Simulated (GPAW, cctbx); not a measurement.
# Structure factors of Ni by PBE, LDA, RPBE, revPBE, SCAN and r²SCAN

Ni in the cubic space group Fm3̄m, a = 3.511 Å. The same cell was run with PBE, LDA, RPBE, revPBE, SCAN and r²SCAN in GPAW, and the bars show how far three structure factors of the conventional cell lie from those by PBE. The run is spin-polarised and started ferromagnetic. Core electrons are frozen as in free atoms, for SCAN and r²SCAN as in those by PBE.

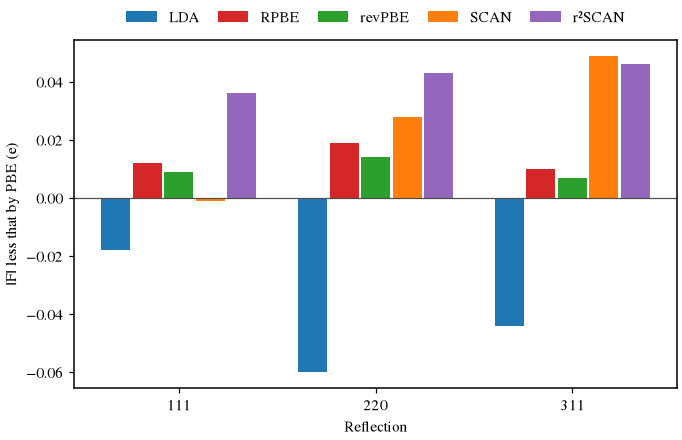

| functional | F(111) (e) | F(220) (e) | F(311) (e) |
| --- | --- | --- | --- |
| PBE | 81.653 | 61.836 | 54.501 |
| LDA | 81.635 | 61.776 | 54.457 |
| RPBE | 81.665 | 61.855 | 54.511 |
| revPBE | 81.662 | 61.850 | 54.508 |
| SCAN | 81.652 | 61.864 | 54.550 |
| r²SCAN | 81.689 | 61.879 | 54.547 |

The largest difference is −0.060 e, by LDA on 220. For comparison, bonding itself changes |F| of 220 by 0.054 e with PBE, so the functional matters on that scale.

Values given without a source come from calculations.

Measured cost of the runs behind these results (Ni), on shared hosts:

| program | run | level | atoms | k-mesh | cutoff | hardware | runs | wall time |
| --- | --- | --- | --- | --- | --- | --- | --- | --- |
| GPAW | SCF and density | PBE, spin-polarised | 1 | 19×19×19 | 700 eV | 4 MPI ranks of Arm Neoverse N1 | 1 | 28 s |
| cctbx | structure factors | – | – | – | – | 1 thread of Arm Neoverse N1 | 5 | 0.41 to 0.44 s each |
| GPAW | SCF and density | LDA, spin-polarised | 1 | 19×19×19 | 700 eV | 4 MPI ranks of Arm Neoverse N1 | 1 | 36 s |
| GPAW | SCF and density | RPBE, spin-polarised | 1 | 19×19×19 | 700 eV | 4 MPI ranks of Arm Neoverse N1 | 1 | 34 s |
| GPAW | SCF and density | revPBE, spin-polarised | 1 | 19×19×19 | 700 eV | 4 MPI ranks of Arm Neoverse N1 | 1 | 42 s |
| GPAW | SCF and density | SCAN, spin-polarised | 1 | 19×19×19 | 700 eV | 4 MPI ranks of Arm Neoverse N1 | 1 | 2 min |
| GPAW | SCF and density | r2SCAN, spin-polarised | 1 | 19×19×19 | 700 eV | 4 MPI ranks of Arm Neoverse N1 | 1 | 2.1 min |

Each time is that of one step. Some steps read the files of earlier runs, which need not all be listed here.
